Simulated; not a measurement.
**The stack of Bi2Te2Se quintuple layer under bismuthene, upper layer turned by 180° between two gates**

Aim: screening and gap of the neutral stack of Bi2Te2Se quintuple layer under bismuthene, upper layer turned by 180° between oppositely charged gates.

Calculated with an electronic-structure code; plane-wave DFT, PBE-D3(BJ), built-in PAW.

**1. Set-up**

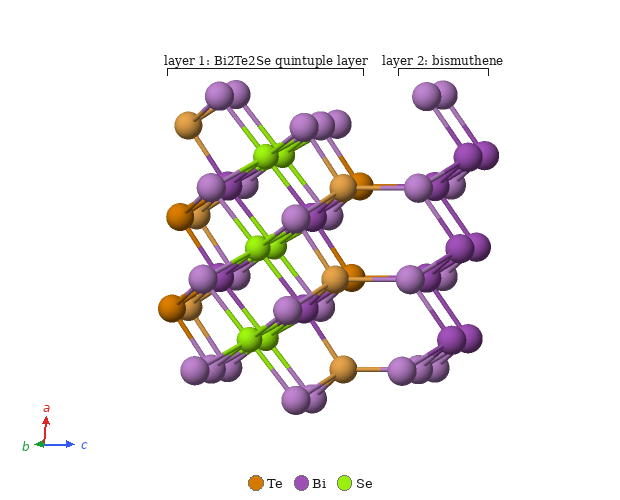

Start, viewed from the side, with the c axis across the page; tellurium orange, bismuth purple, selenium green. 2×1×1 cells are drawn. Some periodic images of atoms are drawn too.

The cell holds 7 atoms: 2 Te, 4 Bi and 1 Se. Cell: a = 4.345 Å, b = 4.345 Å, c = 55.190 Å, α = 90.0°, β = 90.0°, γ = 120.0°. Regions: layer 1: Bi2Te2Se quintuple layer, 5 atoms (2 Te, 2 Bi and 1 Se); layer 2: bismuthene, 2 atoms (2 Bi). Vacuum lies along c.

Coordinates:

```cif
data_structure
_symmetry_space_group_name_H-M 'P 1'
_symmetry_Int_Tables_number 1
_cell_length_a 4.3450
_cell_length_b 4.3450
_cell_length_c 55.1900
_cell_angle_alpha 90.000
_cell_angle_beta 90.000
_cell_angle_gamma 120.000
_cell_volume 902.34
loop_
_atom_site_label
_atom_site_type_symbol
_atom_site_fract_x
_atom_site_fract_y
_atom_site_fract_z
_atom_site_occupancy
Te1 Te 0.33333 0.66667 0.39047 1
Bi2 Bi 0.66667 0.33333 0.42037 1
Se3 Se 0.00000 0.00000 0.45570 1
Bi4 Bi 0.33333 0.66667 0.49103 1
Te5 Te 0.66667 0.33333 0.52093 1
Bi6 Bi 0.66667 0.33333 0.57800 1
Bi7 Bi 0.00000 0.00000 0.60953 1
```

**2. Relaxation**

a

The starting cell is a guess, so the in-plane lattice and the atoms are relaxed first, with the slab cut off from its images along the normal.

Input file input.yaml:

```yaml
crystal:
  lattice:
    - [4.345, 0.0, 0.0]
    - [-2.1725, 3.7628803794, 0.0]
    - [0.0, 0.0, 55.1900000015]
  atoms:
    - { symbol: Te, position: [0.3333333333, 0.6666666667, 0.3904692879] }
    - { symbol: Bi, position: [0.6666666667, 0.3333333333, 0.4203660083] }
    - { symbol: Se, position: [0.0, 0.0, 0.4556984961] }
    - { symbol: Bi, position: [0.3333333333, 0.6666666667, 0.4910309839] }
    - { symbol: Te, position: [0.6666666667, 0.3333333333, 0.5209277043] }
    - { symbol: Bi, position: [0.6666666667, 0.3333333333, 0.5780032614] }
    - { symbol: Bi, position: [0.0, 0.0, 0.6095307121] }
  periodic: [true, true, false]
kpoints:
  mp_grid: { grid: [12, 12, 1] }
hamiltonian:
  xc: pbe
  dispersion: d3bj
scf:
  occupations: { method: fermi_dirac, width: 0.05 }
  convergence: { dr2_threshold: 1.0e-09 }
relax:
  f_tol: 0.004
  max_steps: 90
  cell: {}
output:
  write_potential: true
  write_density: true
  volumetric_format: npy
```

The run is started by

```bash
> dft run input.yaml --threads 4 --pin off --max-ram 12288MiB --backend cpu --events-out ev --progress --plain --runs-dir out
```

Numbers of over 12 decimals in the logs are rounded to 6 here.

The program printed:

```text
Warning: relax.cell: scf.convergence.dr2_threshold = 1e-9 eV is looser than the 1.43452000219e-10 eV advised for a relaxation that steers and ends on the stress (1e-10 eV for each atom of the cell: 7, times the square of relax.cell.stress_2d_tol = 0.05 N/m over 22.1 Å (the atoms' height at the walk's start and 5 Å past either face), 2.263e-2 GPa, over a crystal's default 0.05). What an SCF threshold leaves in a stress goes as its square root, and in the free energy as the threshold itself, and one threshold admits the most on a small cell: [figures from the program's tests cut] Set scf.convergence.dr2_threshold to 1.43452000219e-10 eV or tighter. [rest of the remark cut]
Engine: dft, aarch64-unknown-linux-gnu
Pseudopotentials: kind: paw
Pseudopotential: Te, paw, valence charge 16, recommended cutoff 420 eV (normal), Te.paw
Pseudopotential: Bi, paw, valence charge 15, recommended cutoff 420 eV (normal), Bi.paw
Pseudopotential: Se, paw, valence charge 16, recommended cutoff 420 eV (normal), Se.paw
Functional definition: PBE
  parameter kappa = 0.804
  parameter beta = 0.066725
  exchange = pbe_x(kappa = kappa, mu = beta*pi^2/3)
  correlation = pbe_c(beta = beta)
Crystal: 7 atoms, lattice volume = 902.341 Å³
Basis set: ecut = 420 eV, 17723 PW (Γ), exchange–correlation on 60×60×750 points (8 copies of the dense FFT grid, shifted against one another)
Bands: 65, of which v1, the nominal top of the filled ones, is band 54 counted from 1 (53 counted from 0)
Symmetry: 6 space group operations
Space group: P3m1 (ITA 156), of the structure as read, at distance tolerance 9.7e-5 Å
k-points: 19 of 144 (time reversal used)
Non-local potential: Te, projectors of the file, l = 0: 2, l = 1: 2, l = 2: 2, l = 3: 2
Non-local potential: Bi, projectors of the file, l = 0: 2, l = 1: 2, l = 2: 2, l = 3: 2
Non-local potential: Se, projectors of the file, l = 0: 2, l = 1: 2, l = 2: 3, l = 3: 1
PAW form: soft (Blöchl's): semilocal exchange-correlation on the pseudo side does not see the compensation charge
PAW one-centre angular grid: Te, 590 points (default); XC on 64 Gauss nodes
PAW one-centre angular grid: Bi, 590 points (default); XC on 64 Gauss nodes
PAW one-centre angular grid: Se, 590 points (default); XC on 64 Gauss nodes
Initial density: superposition of atomic densities (neutral atoms: chi_scale 0, normalization atom), corrected by the library's trained network
Initial wavefunctions: pseudopotential atomic-orbital guess
Functional: x = pbe(κ = 0.804, μ = 0.219515), c = pbe(β = 0.066725)
SCF iter   1: F=—  HF=-69018.564349 eV  |F-HF|=—  |Δ(HF+E_count)|=         —  Δρ=1.01e-3  dr2=5.26e-2  ethr=1.77e-3  ⟨swp⟩=17.6  Hψ=7843  notcnv=0  defer=12
preconditioner: auto → LDOS  [insulator: Δε(μ)=0.181 eV  Ē_g=8.326 eV  σ=0.050 eV  W_gap=0.72  n_scr=134 (ndim 8)  ℏωp=7.6 eV  f_vac=0.711  D(μ)=0.64/eV (n_scr^D=6)  ε∞_Penn≈1.8  β→1.0]
SCF iter   2: F=—  HF=-69018.594846 eV  |F-HF|=—  |Δ(HF+E_count)|=   3.05e-2  Δρ=1.75e-3  dr2=5.46e-1  ethr=4.87e-5  ⟨swp⟩=3.8  Hψ=3011  notcnv=0  defer=31
SCF iter   3: F=—  HF=-69018.566650 eV  |F-HF|=—  |Δ(HF+E_count)|=   2.82e-2  Δρ=6.47e-4  dr2=8.38e-2  ethr=4.87e-5  ⟨swp⟩=3.3  Hψ=2534  notcnv=0  defer=31
SCF iter   4: F=—  HF=-69018.561837 eV  |F-HF|=—  |Δ(HF+E_count)|=   4.81e-3  Δρ=2.72e-4  dr2=8.15e-3  ethr=4.87e-5  ⟨swp⟩=2.8  Hψ=1645  notcnv=0  defer=31
SCF iter   5: F=—  HF=-69018.561016 eV  |F-HF|=—  |Δ(HF+E_count)|=   8.22e-4  Δρ=7.43e-5  dr2=1.52e-4  ethr=7.55e-6  ⟨swp⟩=2.6  Hψ=1756  notcnv=0  defer=31
SCF iter   6: F=—  HF=-69018.561015 eV  |F-HF|=—  |Δ(HF+E_count)|=   4.83e-7  Δρ=3.96e-5  dr2=1.26e-4  ethr=1.40e-7  ⟨swp⟩=3.0  Hψ=2209  notcnv=0  defer=31
SCF iter   7: F=—  HF=-69018.560999 eV  |F-HF|=—  |Δ(HF+E_count)|=   1.63e-5  Δρ=1.20e-5  dr2=4.81e-6  ethr=1.17e-7  ⟨swp⟩=1.9  Hψ=1302  notcnv=0  defer=31
SCF iter   8: F=—  HF=-69018.561138 eV  |F-HF|=—  |Δ(HF+E_count)|=   1.39e-4  Δρ=7.88e-6  dr2=8.21e-7  ethr=4.46e-9  ⟨swp⟩=2.6  Hψ=2193  notcnv=0  defer=31
SCF iter   9: F=—  HF=-69018.561138 eV  |F-HF|=—  |Δ(HF+E_count)|=   1.62e-7  Δρ=3.73e-6  dr2=1.19e-7  ethr=7.60e-10  ⟨swp⟩=2.9  Hψ=2272  notcnv=0  defer=31
SCF iter  10: F=—  HF=-69018.561138 eV  |F-HF|=—  |Δ(HF+E_count)|=   1.34e-7  Δρ=1.84e-6  dr2=8.19e-8  ethr=1.10e-10  ⟨swp⟩=2.9  Hψ=2472  notcnv=0  defer=31
SCF iter  11: F=—  HF=-69018.561138 eV  |F-HF|=—  |Δ(HF+E_count)|=   1.28e-8  Δρ=3.75e-7  dr2=1.17e-9  ethr=7.58e-11  ⟨swp⟩=2.1  Hψ=2196  notcnv=0  defer=31
SCF iter  12: F=—  HF=-69018.561138 eV  |F-HF|=—  |Δ(HF+E_count)|=   3.27e-9  Δρ=1.66e-7  dr2=1.01e-9  ethr=1.00e-12  ⟨swp⟩=12.3  Hψ=9459  notcnv=0
SCF iter  13: F=-69018.561138 eV  HF=-69018.561138 eV  |F-HF|=1.31e-9  |Δ(HF+E_count)|=   2.18e-9  Δρ=6.81e-8  dr2=1.52e-10  ethr=1.00e-12  ⟨swp⟩=9.5  Hψ=7327  notcnv=0
SCF 1 converged in 13 iterations: F = -69018.561138 eV  dr2 = 1.52e-10
  greatest PAW one-centre occupation: 1.000 electrons in one spin orbital (limit 2), on the Se atom at site 2 (counted from 0), in its partial waves of l = 2
relax step   1: F+E_penalty+E_count = -69018.56113782 eV  Δ(F+E_penalty+E_count) = +0.000e0 eV  max|allowed force component| = 1.318e0 eV/Å  Δτ_max = 0.0000 Å  P = -0.573 N/m  Ω = 902.341 Å³  fix = [c, alpha, beta]  reactions: c +0.000 N/m  (13 SCF iters, accepted)
Crystal: 7 atoms, lattice volume = 899.185 Å³
Basis set: ecut = 420 eV, 17675 PW (Γ), exchange–correlation on 60×60×750 points (8 copies of the dense FFT grid, shifted against one another)
Initial density: handed on by an earlier stage of this run
Initial wavefunctions: those handed on with the density
iter 1 solved again at ethr=4.93e-4 eV; its pass at ethr=3.10e-3 eV (dr2=5.32e-1 eV) is discarded
SCF iter   1: F=—  HF=-69018.822521 eV  |F-HF|=—  |Δ(HF+E_count)|=         —  Δρ=2.36e-3  dr2=5.35e-1  ethr=4.93e-4  ⟨swp⟩=3.5  Hψ=6920  notcnv=0
preconditioner: auto → LDOS  [insulator: Δε(μ)=0.371 eV  Ē_g=8.316 eV  σ=0.050 eV  W_gap=0.90  n_scr=134 (ndim 8)  ℏωp=7.6 eV  f_vac=0.709  D(μ)=0.28/eV (n_scr^D=4)  ε∞_Penn≈1.8  β→1.0]
SCF iter   2: F=—  HF=-69020.135235 eV  |F-HF|=—  |Δ(HF+E_count)|=    1.31e0  Δρ=1.13e-2  dr2=1.77e1  ethr=4.93e-4  ⟨swp⟩=6.4  Hψ=3758  notcnv=0  defer=20  recentre
SCF iter   3: F=—  HF=-69018.781304 eV  |F-HF|=—  |Δ(HF+E_count)|=    1.35e0  Δρ=1.36e-3  dr2=1.48e-1  ethr=4.93e-4  ⟨swp⟩=5.7  Hψ=3083  notcnv=0  defer=30
SCF iter   4: F=—  HF=-69018.780306 eV  |F-HF|=—  |Δ(HF+E_count)|=   9.98e-4  Δρ=1.06e-3  dr2=3.19e-1  ethr=1.37e-4  ⟨swp⟩=3.9  Hψ=2208  notcnv=0  defer=30
[...]
SCF 3 converged in 12 iterations: F = -69018.836479 eV  dr2 = 8.76e-10
relax step   3: F+E_penalty+E_count = -69018.83647917 eV  Δ(F+E_penalty+E_count) = -7.057e-2 eV  max|allowed force component| = 4.261e-1 eV/Å  Δτ_max = 0.1794 Å  P = -0.957 N/m  Ω = 885.210 Å³  energy of the carried Pulay correction = +7.537e-4 eV  fix = [c, alpha, beta]  reactions: c -0.000 N/m  (12 SCF iters, accepted)
[...]
relax step   4: F+E_penalty+E_count = -69018.86989794 eV  Δ(F+E_penalty+E_count) = -3.342e-2 eV  max|allowed force component| = 2.450e-1 eV/Å  Δτ_max = 0.1009 Å  P = -0.186 N/m  Ω = 875.261 Å³  energy of the carried Pulay correction = +1.198e-3 eV  fix = [c, alpha, beta]  reactions: c -0.000 N/m  (13 SCF iters, accepted)
[...]
relax step   5: F+E_penalty+E_count = -69018.88111912 eV  Δ(F+E_penalty+E_count) = -1.122e-2 eV  max|allowed force component| = 8.546e-3 eV/Å  Δτ_max = 0.1200 Å  P = +0.043 N/m  Ω = 872.695 Å³  energy of the carried Pulay correction = +1.313e-3 eV  fix = [c, alpha, beta]  reactions: c +0.000 N/m  (14 SCF iters, accepted)
[...]
relax step   6: F+E_penalty+E_count = -69018.88114864 eV  Δ(F+E_penalty+E_count) = -2.952e-5 eV  max|allowed force component| = 2.616e-2 eV/Å  Δτ_max = 0.0223 Å  P = -0.021 N/m  Ω = 872.831 Å³  energy of the carried Pulay correction = +1.307e-3 eV  fix = [c, alpha, beta]  reactions: c -0.000 N/m  (11 SCF iters, accepted)
[...]
relax step   7: F+E_penalty+E_count = -69018.88123540 eV  Δ(F+E_penalty+E_count) = -8.676e-5 eV  max|allowed force component| = 1.277e-3 eV/Å  Δτ_max = 0.0050 Å  P = -0.000 N/m  Ω = 872.885 Å³  energy of the carried Pulay correction = +1.305e-3 eV  fix = [c, alpha, beta]  reactions: c -0.000 N/m  (9 SCF iters, accepted)
Initial wavefunctions: pseudopotential atomic-orbital guess (no wavefunctions were taken with the density)
iter 1 solved again at ethr=1.15e-6 eV; its pass at ethr=3.10e-3 eV (dr2=1.24e-3 eV) is discarded
SCF iter   1: F=—  HF=-69018.880411 eV  |F-HF|=—  |Δ(HF+E_count)|=         —  Δρ=2.00e-5  dr2=6.12e-7  ethr=1.15e-6  ⟨swp⟩=6.0  Hψ=12490  notcnv=0
eigensolver tolerance schedule: the retry pair's looser diagonalisation over-reported the residual by 2029.87 of it (diagonalisation noise at 3.06 of the residual, at the tolerance the schedule requests for it); recorded, not acted on — ethr = c·dr2/N_el stays at c = 1.0e-1
preconditioner: auto → LDOS  [insulator: Δε(μ)=0.249 eV  Ē_g=8.252 eV  σ=0.050 eV  W_gap=0.56  n_scr=122 (ndim 8)  ℏωp=7.7 eV  f_vac=0.699  D(μ)=0.22/eV (n_scr^D=2)  ε∞_Penn≈1.9  β→1.0]
SCF iter   2: F=—  HF=-69018.879921 eV  |F-HF|=—  |Δ(HF+E_count)|=   4.91e-4  Δρ=3.81e-6  dr2=1.53e-7  ethr=5.66e-10  ⟨swp⟩=4.5  Hψ=3663  notcnv=0
SCF iter   3: F=—  HF=-69018.879921 eV  |F-HF|=—  |Δ(HF+E_count)|=   1.50e-8  Δρ=2.62e-6  dr2=8.71e-7  ethr=1.42e-10  ⟨swp⟩=2.8  Hψ=2435  notcnv=0  recentre
SCF iter   4: F=—  HF=-69018.879921 eV  |F-HF|=—  |Δ(HF+E_count)|=   4.20e-8  Δρ=1.84e-6  dr2=4.76e-7  ethr=1.42e-10  ⟨swp⟩=2.7  Hψ=2472  notcnv=0
SCF iter   5: F=—  HF=-69018.879921 eV  |F-HF|=—  |Δ(HF+E_count)|=   3.13e-8  Δρ=5.12e-7  dr2=2.10e-8  ethr=1.42e-10  ⟨swp⟩=1.8  Hψ=1428  notcnv=0
SCF iter   6: F=—  HF=-69018.879921 eV  |F-HF|=—  |Δ(HF+E_count)|=   1.91e-9  Δρ=2.04e-7  dr2=2.45e-9  ethr=1.95e-11  ⟨swp⟩=2.0  Hψ=1722  notcnv=0
SCF iter   7: F=-69018.879921 eV  HF=-69018.879921 eV  |F-HF|=6.40e-10  |Δ(HF+E_count)|=  1.46e-10  Δρ=1.12e-7  dr2=1.45e-10  ethr=1.00e-12  ⟨swp⟩=15.7  Hψ=9557  notcnv=0
SCF 8 converged in 7 iterations: F = -69018.879921 eV  dr2 = 1.45e-10
relax step   8: F+E_penalty+E_count = -69018.87992072 eV  Δ(F+E_penalty+E_count) = +1.315e-3 eV  max|allowed force component| = 1.236e-3 eV/Å  Δτ_max = 0.0000 Å  P = +0.000 N/m  Ω = 872.885 Å³  fix = [c, alpha, beta]  reactions: c +0.000 N/m  stress off target by 3.12e-4 N/m on what of the cell is left free  SCF on the basis re-selected at this cell (its energy is not comparable with the rows above)  (7 SCF iters)
basis re-selected at this cell: Δ(F+E_penalty+E_count) = +1.315e-3 eV, ΔP = +0.000 N/m vs the last step (what re-selecting the basis moved, of the pressure what is left beyond the Pulay correction that the steps carried, after the strain that the cell walked since its last selection, with what the two solves' SCF thresholds leave and, on support functions, any second-order correction that the steps lacked; it is no m [...]
WARN: The output density's exchange-correlation potential varies sharply where the density is thin. Do not read a vacuum level from v_tot or v_xc, or from such a field of the output density. On a cell that repeats whose density bears no net charge and no dipole along the vacuum's axis use v_es (v_loc + v_h of the components); under efield.dipole_correction with no amplitude use v_es + v_field, which holds any externa [...]
SCF converged after 7 iterations
Free energy (F): -69018.879921 eV
Harris-Foulkes:  -69018.879921 eV  (|F-HF|=6.40e-10)
Internal energy: -69018.877965 eV  (E = F + TS)
E sigma→0 (E₀):  -69018.878943 eV
Entropy (-TS):   -0.001956 eV (-0.279 meV/atom)
Fermi energy:    -4.148717 eV
--- Per-component energies (eV) ---
  E_band       = -2819.435318
  E_kinetic    = 1686.586058
  E_local      = -599677.621314  (includes V_loc(G=0)·N_el)
  E_nonlocal   = 1025.114998
  E_hartree    = 298356.984827
  E_xc         = -958.010200
  E_vxc        = -882.973500  (∫ρ·V_xc dr)
  E_paw        = -53887.711435  (= ΣΔE_a)
  E_vpaw       = -1684.506915  (= ΣTr[D̂ρ^β])
  E_aug_tail   = -0.002691  (compensation charges beyond the density's cutoff)
  E_ewald      = 284438.217134
  E_disp       = -2.435342  (pairwise vdW)
  E_smearing   = -0.001956  (= −TS)
  E_closure    = 0.000000  (closes the sum)
  Σ components = -69018.879921   (vs F -69018.879921, Δ=0.00e0)
--- Forces (eV/Å), atoms counted from 1 ---
  atom   1  Te     0.00000000     0.00000000     0.00008791
  atom   2  Bi     0.00000000     0.00000000     0.00011516
  atom   3  Se    -0.00000000     0.00000000    -0.00108144
  atom   4  Bi    -0.00000000     0.00000000     0.00123580
  atom   5  Te    -0.00000000    -0.00000000     0.00060592
  atom   6  Bi     0.00000000    -0.00000000    -0.00074024
  atom   7  Bi     0.00000000     0.00000000    -0.00022314
  max |Σ_I F_I| component: 3.18e-8 eV/Å
--- 2D stress c σ (N/m, compression-positive) ---
        0.000312      -0.000000       0.000000
       -0.000000       0.000312       0.000000
        0.000000       0.000000       0.000000
  P = ½ c Tr σ = 0.0003 N/m
--- Band table (eV; the first three rows and the last of 19) ---
  k-point 0: bands = [... 50 lower, -5.6085, -4.8125, -4.3046, -4.1636, -4.1636, -3.4915, -3.4915, -3.2909, ... 7 higher]
  k-point 1: bands = [... 50 lower, -5.3353, -5.0142, -4.6841, -4.3228, -3.9144, -3.4815, -3.3747, -2.7623, ... 7 higher]
  k-point 2: bands = [... 50 lower, -5.6681, -5.5878, -4.7586, -4.6809, -3.7325, -3.1193, -3.0843, -2.7565, ... 7 higher]
  k-point 18: bands = [... 50 lower, -6.4079, -6.3195, -5.7558, -5.6030, -3.4263, -3.0949, -2.4498, -2.2901, ... 7 higher]
  the weakly bound empty levels are not read free of the cell's end (no_gap_told)
--- Relaxed structure (7 steps of the walk, 7 accepted, 1 SCFs on fresh bases) ---
  F+E_penalty+E_count = -69018.87992072 eV   max|allowed force component| = 1.236e-3 eV/Å   (the final SCF, on the basis selected at the relaxed cell)
  cell:  # Å, volume = 872.8854 Å³
    - [4.273494, 0.0, 0]
    - [-2.136747, 3.700954, 0]
    - [0, 0, 55.1900000015]
  atoms:
    - { symbol: Te, position: [0.333333, 0.666667, 0.386793] }
    - { symbol: Bi, position: [0.666667, 0.333333, 0.418975] }
    - { symbol: Se, position: [1.4727448285398803e-17, 7.40148683088823e-17, 0.452558] }
    - { symbol: Bi, position: [0.333333, 0.666667, 0.485902] }
    - { symbol: Te, position: [0.666667, 0.333333, 0.518345] }
    - { symbol: Bi, position: [0.666667, 0.333333, 0.585806] }
    - { symbol: Bi, position: [1.4727448285398803e-17, 7.40148683088823e-17, 0.617648] }
```

The job ended after 5.9 min (4 threads of Arm Neoverse V1, shared host; peak memory 1.9 GiB; 23 min of CPU time).

Relaxation path:

```tsv
step	energy less that of the first step (eV)	largest force component (eV/Å)	volume (Å³)
1	0.0000	1.3178	902.34
2	-0.2048	0.5442	899.19
3	-0.2753	0.4261	885.21
4	-0.3088	0.2450	875.26
5	-0.3200	0.0085	872.70
6	-0.3200	0.0262	872.83
7	-0.3201	0.0013	872.89
8*	-0.3188	0.0012	872.89
```

Relaxation steps marked * repeat the geometry before them on a plane-wave basis chosen anew for their cell, so energy and pressure can jump there.

Forces are held to the 6 operations that the run works with; a distortion that breaks them can't arise in this run.

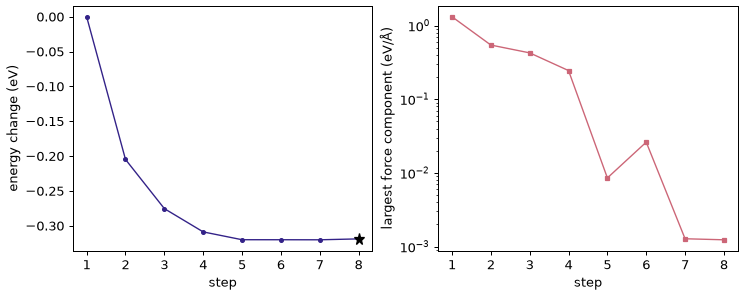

Energy and largest force along the relaxation. Stars mark steps on a basis chosen anew.

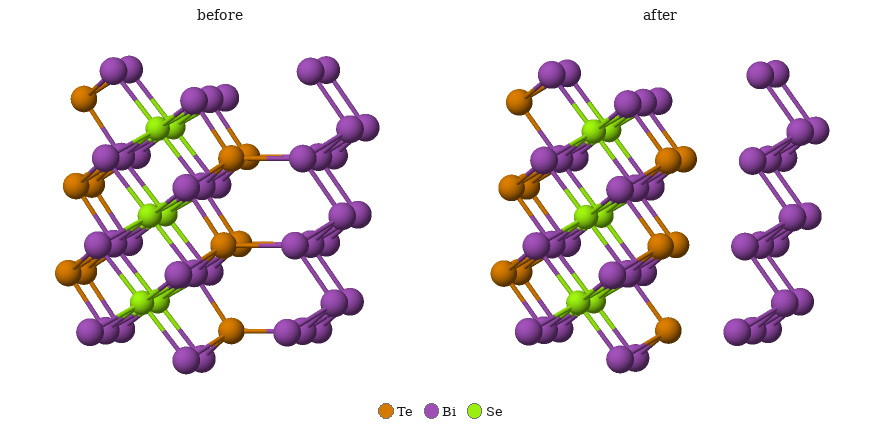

Before and after, at one scale.

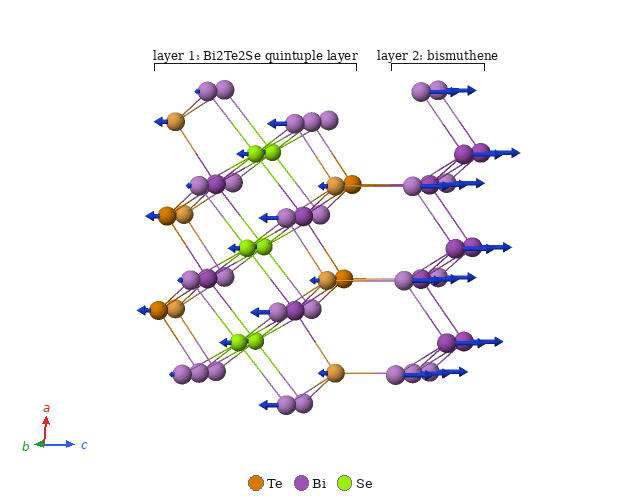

Displacements in the relaxation, exaggerated, measured against the changing cell; the longest in the cell stands for 0.45 Å. 2×1×1 cells are drawn. Some periodic images of atoms are drawn too.

```tsv
cell as run	before	after	change
a (Å)	4.345	4.273	-1.6 %
b (Å)	4.345	4.273	-1.6 %
```

The atoms that moved most (Å, along periodic axes as changes of fractional coordinates times the final cell, across vacuum about the mean position):

```tsv
atom	dx	dy	dz	length
Bi7	0.000	0.000	0.448	0.448
Bi6	0.000	0.000	0.431	0.431
Bi4	0.000	0.000	-0.283	0.283
Te1	0.000	0.000	-0.203	0.203
Se3	0.000	0.000	-0.173	0.173
Te5	0.000	0.000	-0.143	0.143
Bi2	0.000	0.000	-0.077	0.077
```

Numbers from this step:

```yaml
energy_at_zero_smearing: -69018.8789 eV
```

The lattice constant a goes from 4.345 to 4.273 Å.

[end of part 1 of 3]

[Logs are printed without paths, hosts, clocks, repeated set-up lines and the standing remarks that a program may print on its own settings, such as how far it seeks lower states.]

[Hosts, paths, dates, database ids (printed as entryN), source tags and the programs' standing remarks are cut or masked in the printed files.]

[Maps of the electrostatic potential energy from the program leave out the sawtooth potential of an applied field or a dipole correction, so their vacuum need not be flat; planar profiles and work functions include it.]
